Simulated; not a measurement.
# Run report: TaAgS₂, single-point calculation (part 1 of 3)

TaAgS₂ (R-3m, 8 atoms in the cell), computed with DFT PBE, scalar-relativistic, plane waves, PAW, spin-polarised.

The structure was built on a prototype by a generator; it need not be a known phase. It belongs to a series of runs on one base structure; here: natural orbitals of the symmetric run, filled by rank. Figures and captions count atoms from 1; the log counts them from 0 in places.

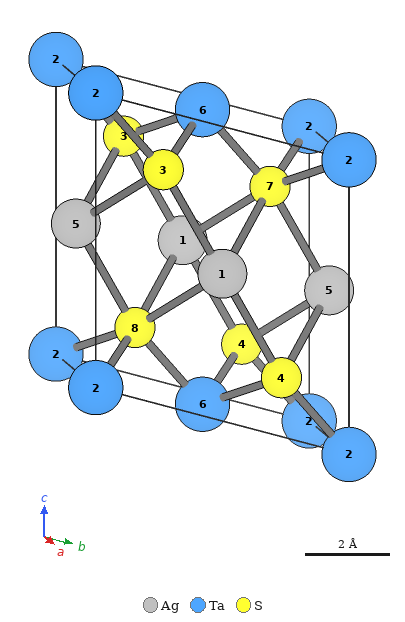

Fig. 1: The input geometry (ball-and-stick view of the reduced cell, seen slightly off an axis; atoms are numbered from 1 in the order of the input). An atom can appear more than once, as a periodic image. Near neighbours in the periodic cell (some may lie outside the picture): Ag has 6 S at 3.01 Å; Ta has 6 S at 2.59 Å; S has 3 Ag at 3.01 Å and 3 Ta at 2.59 Å.

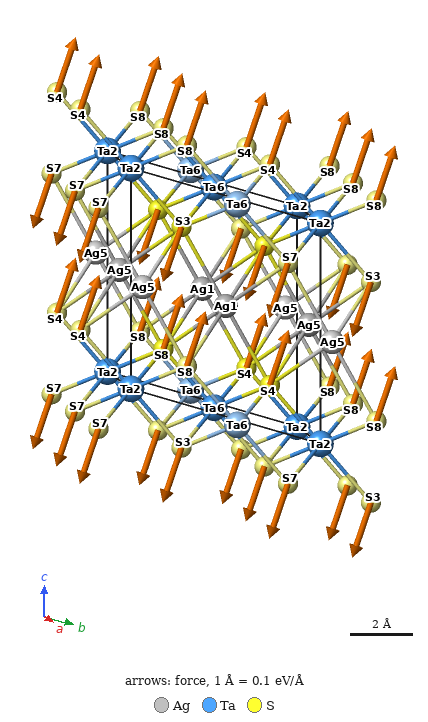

Fig. 2: Forces on the atoms as orange arrows (ball-and-stick view of the reduced cell, seen slightly off an axis; neighbours outside the cell are drawn fainter; atoms are numbered from 1 in the order of the input). The largest act on all 4 S atoms (0.19 eV/Å). The geometry is not a stationary point of this energy.

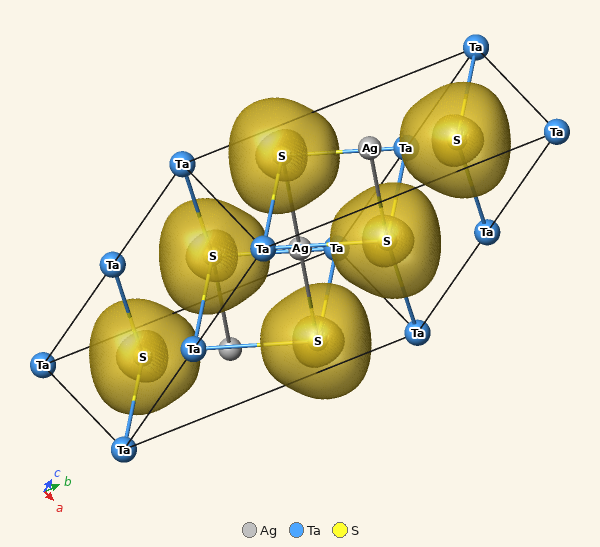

Fig. 3: Isosurface of the ELF at 0.7 (yellow), seen slightly off an axis. Core shells and regions of very low density are left out. Sticks mark near contacts. The outline is the calculation cell. Profiles from the grid: Ta–S (2.59 Å): the ELF is about 0.40 at the midpoint (no shared pair; the contact is polar). Ag–S (3.01 Å): the ELF peaks at about 0.85 in the valence shell of S, 0.8 Å from its nucleus, and drops to about 0.10 between the two atoms; a polar contact without a shared pair, in a metal. In a PAW calculation such maps are meaningful between the atoms, not at the nuclei.

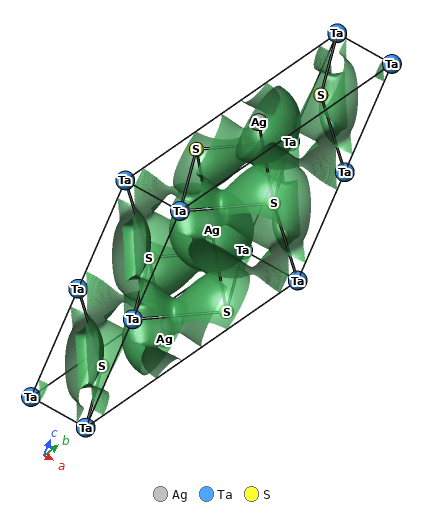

Fig. 4: Isosurface of the valence pseudo-density at 0.3 e/Å³ (green), seen slightly off an axis. Sticks mark near contacts. The outline is the calculation cell. At this value the density is joined into sheets; it holds about 85 % of the electrons treated as valence (semicore included). It is pinched off along the Ag–S (3.01 Å) contacts. On the grid the lowest density along these lines, outside the cores, is 0.41 e/Å³ (Ta–S, 2.59 Å) and 0.15 e/Å³ (Ag–S, 3.01 Å).

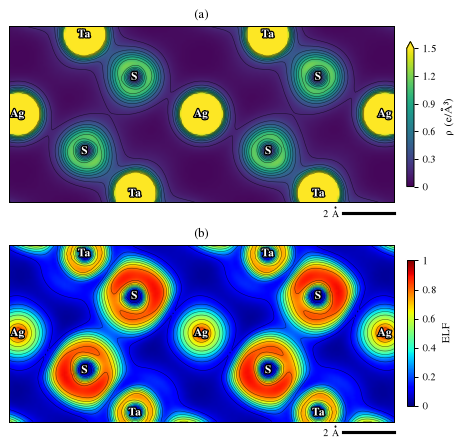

Fig. 5: (a) valence pseudo-density; (b) ELF on the (11̄0) plane of the calculation cell. Atoms in the plane: Ag, Ta and S. Ta–S (2.59 Å): ρ is about 0.42 e/Å³ halfway; the ELF is about 0.40 at the midpoint; a polar contact without a shared pair, in a metal. Ag–S (3.01 Å): the density is about 0.15 e/Å³ at the midpoint; the ELF peaks at about 0.85 in the valence shell of S, 0.8 Å from its nucleus, and drops to about 0.10 between the two atoms; a polar contact without a shared pair, in a metal. Away from the nuclei the density in this plane falls to 0.02 e/Å³ at its lowest. The strong features right at Ag and Ta lie inside the PAW spheres (semicore, d or f shells) and say nothing about bonding.

The input that produced these results follows, with the program's output.

The input
```yaml
crystal:
  lattice:
    - [1.89823089, 1.09594412, 6.8913025]
    - [-1.89823089, -1.09594411, 13.782605]
    - [0.0, -4.38377646, 13.782605]
  atoms:
    - { symbol: Ag, position: [0.5, 0.5, 0.0] }
    - { symbol: Ta, position: [0.0, 0.0, 0.0], spin: 2.0 }
    - { symbol: S, position: [0.2667, 0.2667, 0.0] }
    - { symbol: S, position: [0.7333, 0.7333, 0.0] }
    - { symbol: Ag, position: [0.5, 0.5, 0.5] }
    - { symbol: Ta, position: [0.0, 0.0, 0.5], spin: -2.0 }
    - { symbol: S, position: [0.2667, 0.2667, 0.5] }
    - { symbol: S, position: [0.7333, 0.7333, 0.5] }
basis:
  ecutwfc: 420
  ecutrho_ratio: 4
kpoints:
  mp_grid: { grid: [6, 6, 6] }
hamiltonian:
  xc: pbe
  hubbard:
    sites:
      - { site: 1, l: d, u_eff: 0.0, starting_ns: [{ spin: up, occupation_matrix: s1up }, { spin: down, occupation_matrix: s1down }] }
      - { site: 5, l: d, u_eff: 0.0, starting_ns: [{ spin: up, occupation_matrix: s5up }, { spin: down, occupation_matrix: s5down }] }
    occupation_matrices:
      s1up:
        matrix:
          - [0.02006, 0.00586, 0.00332, 0.00172, 0.00306]
          - [0.00586, 0.76291, 0.00637, -0.00433, 0.39212]
          - [0.00332, 0.00637, 0.7568, 0.39625, -0.00429]
          - [0.00172, -0.00433, 0.39625, 0.23319, -0.0064]
          - [0.00306, 0.39212, -0.00429, -0.0064, 0.22704]
      s1down:
        matrix:
          - [0.02, 0.0, 0.0, 0.0, 0.0]
          - [0.0, 0.02, 0.0, 0.0, 0.0]
          - [0.0, 0.0, 0.02, 0.0, 0.0]
          - [0.0, 0.0, 0.0, 0.02, 0.0]
          - [0.0, 0.0, 0.0, 0.0, 0.02]
      s5up:
        matrix:
          - [0.02, 0.0, 0.0, 0.0, 0.0]
          - [0.0, 0.02, 0.0, 0.0, 0.0]
          - [0.0, 0.0, 0.02, 0.0, 0.0]
          - [0.0, 0.0, 0.0, 0.02, 0.0]
          - [0.0, 0.0, 0.0, 0.0, 0.02]
      s5down:
        matrix:
          - [0.02006, 0.00586, 0.00332, 0.00172, 0.00306]
          - [0.00586, 0.76291, 0.00637, -0.00433, 0.39212]
          - [0.00332, 0.00637, 0.7568, 0.39625, -0.00429]
          - [0.00172, -0.00433, 0.39625, 0.23319, -0.0064]
          - [0.00306, 0.39212, -0.00429, -0.0064, 0.22704]
    ns_hold: { iters: 10 }
scf:
  occupations: { method: gaussian, width: 0.05 }
  lower_state_search: "off"
  max_iter: 150
output:
  forces: true
  stress: true
  eigenvalues: true
  populations: true
  hubbard: { sites: [{ site: 1, l: d }, { site: 5, l: d }] }
  write_density: true
  write_potential: true
  elf: true
  volumetric_format: npy
magnetization:
  spin_polarized: true
```

Launch command:
```bash
dft run input.yaml --threads 4 --pin off --max-ram 6144MiB --backend cpu --events-out ev --progress --plain --runs-dir out
```

The program's output
```
Warning: crystal.symmetry: narrowed to the stabiliser of the occupation matrices — unitary ops 4 → 2, anti-unitary 4 → 2; lowered by the specified shells (site 1, l: d), (site 5, l: d); largest admitted image defect 4.4e-16, smallest excluded 9.3e-4 — at a rounding scale rather than a splitting's, so precision (not physics) most likely lowered the group: (i) a fixed point transcribed at too few decimals — re-emit the block at full precision (to 7 decimals or more, rounded to nearest) from a symmetrised source (a converged report's `n_mat` / `n_mat_spinor`) (of a frozen-density pass: in the run whose state it reads); (ii) an ideal-frame block (an integer orbital projector, an idealised texture) on a cell whose axes stand turned off the Cartesian frame, by the skew part of `crystal.lattice` components quoted to fewer than ~8 significant digits (a pasted vc-relax cell, a converted CIF) or by a rigid turn of the whole cell — no re-emission of the block helps: idealise the lattice (type its vectors, and each `position_ang` with them, on the ideal axes at full precision, or, with the positions in fractional coordinates, give it by lengths and angles where the standard orientation, in which the cell is then laid, is the block's frame; more digits alone cure only the first) (of a frozen-density pass: in the run whose state it reads); (iii) or the lowering is deliberate and this small, and then it is physics — the group the occupation matrices admit
Ag: projections on atomic orbitals take those of the free atom [Ar 3d10] 4s2 4p6 4d10 5s1, of charge +0.00 (hamiltonian.pseudopotentials.projection_atoms); the dataset's partial waves leave at most 1.2e-5 of an orbital's norm unspanned inside its sphere
Ta: projections on atomic orbitals take those of the free atom [Kr 4d10 4f14] 5s2 5p6 5d3 6s2, of charge +0.00 (hamiltonian.pseudopotentials.projection_atoms); the dataset's partial waves leave at most 6.0e-5 of an orbital's norm unspanned inside its sphere
S: projections on atomic orbitals take those of the free atom [Ne] 3s2 3p4, of charge +0.00 (hamiltonian.pseudopotentials.projection_atoms); the dataset's partial waves leave at most 1.6e-7 of an orbital's norm unspanned inside its sphere
Engine: dft, x86_64-unknown-linux-gnu
Pseudopotentials: kind: paw
Pseudopotential: Ag, paw, valence charge 19, recommended cutoff 420 eV (normal), Ag.paw
Pseudopotential: Ta, paw, valence charge 13, recommended cutoff 420 eV (normal), Ta.paw
Pseudopotential: S, paw, valence charge 6, recommended cutoff 420 eV (normal), S.paw
Functional definition: PBE
  parameter kappa = 0.804
  parameter beta = 0.06672455060314922
  exchange = pbe_x(kappa = kappa, mu = beta*pi^2/3)
  correlation = pbe_c(beta = beta)
Crystal: 8 atoms, lattice volume = 172.036 Å³
Basis set: ecut = 420 eV, 3371 PW (Γ), exchange–correlation on 100×192×200 points (8 copies of the dense FFT grid, shifted against one another)
Bands: 56, of which v1, the nominal top of the filled ones, is band 44 counted from 1 (43 counted from 0)
Symmetry: 2 space group operations
k-points: 112 of 216
Non-local potential: Ag, projectors of the file, l = 0: 3, l = 1: 2, l = 2: 2, l = 3: 1
Non-local potential: Ta, projectors of the file, l = 0: 3, l = 1: 2, l = 2: 2, l = 3: 1
Non-local potential: S, projectors of the file, l = 0: 2, l = 1: 2, l = 2: 2
PAW form: soft (Blöchl's): semilocal exchange-correlation on the pseudo side does not see the compensation charge
PAW one-centre angular grid: Ag, 590 points (default); XC on 64 Gauss nodes
PAW one-centre angular grid: Ta, 590 points (default); XC on 64 Gauss nodes
PAW one-centre angular grid: S, 110 points (default); XC on 64 Gauss nodes
Initial density: superposition of atomic densities (chi_scale 0.1, normalization cell, long waves kept (reshape's long-wave potential 0.14 eV rms))
Starting moments: Σ|m| = 4 μB on 2 of 8 sites
Initial wavefunctions: pseudopotential atomic-orbital guess
Functional: x = pbe(κ = 0.804, μ = 0.2195149727645171), c = pbe(β = 0.06672455060314922)
```

Timing: a run of the calculation behind this (8 atoms in its input) took 3.1 min of wall time on 4 threads of Arm Neoverse N1, with a peak memory of 2.4 GiB. The host was shared, so the time is rough. The program was a development build.
